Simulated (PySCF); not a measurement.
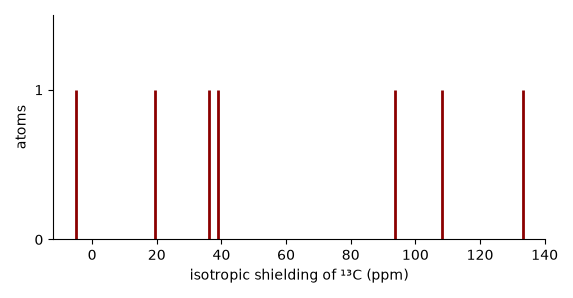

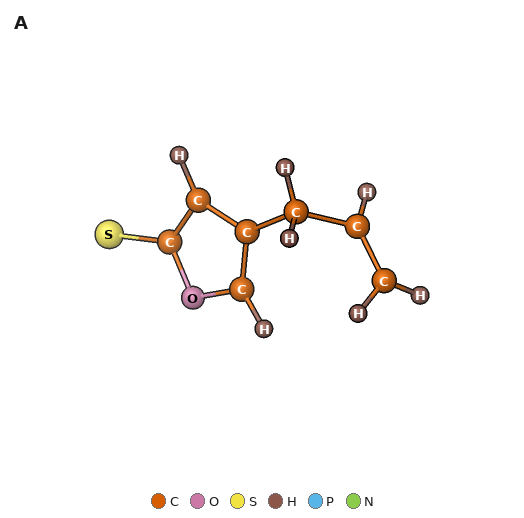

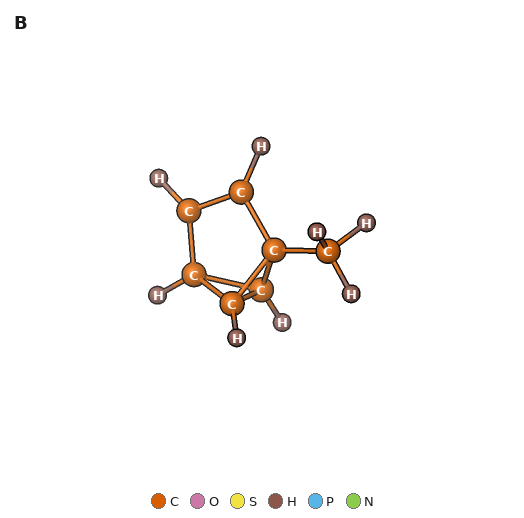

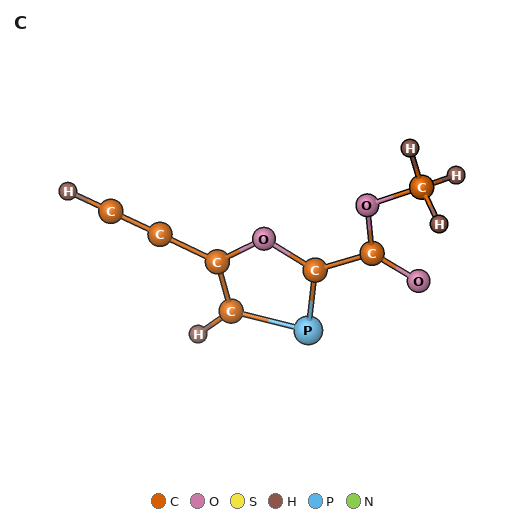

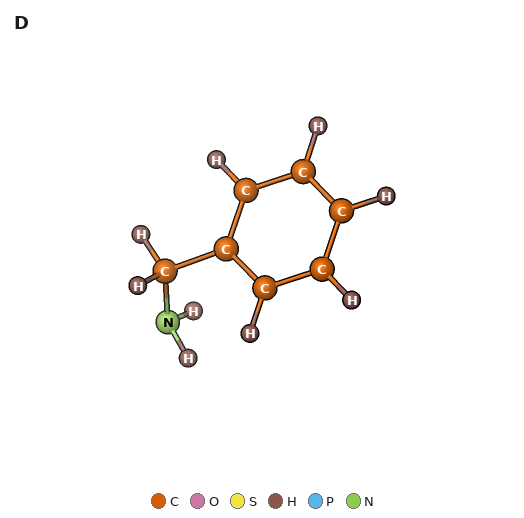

The sticks are computed shieldings of one of the molecules, for one fixed geometry (GFN2-xTB) without averaging over rotations. Low shielding means a high chemical shift. Method: GIAO PBE0/pcSseg-1 NMR shielding, non-relativistic, gas phase (PySCF 2.14.0).

Which molecule gives this pattern?

C, `C#Cc1cpc(C(=O)OC)o1`. Its 7 C atoms give lines at −5.1, 19.5, 36.1, 38.9, 93.5, 108.4, 133.2 ppm.

The geometry is semi-empirical. Around P such bond lengths and angles can be off by a tenth of an ångström or more and by several degrees, and values that hang on the shape move with them.

Run times: 4 timed runs behind this (PBE0/pcSseg-1 NMR shielding; inputs of 15 to 17 atoms) needed 37 s to 2 min of wall time each, on one thread (processor not recorded).
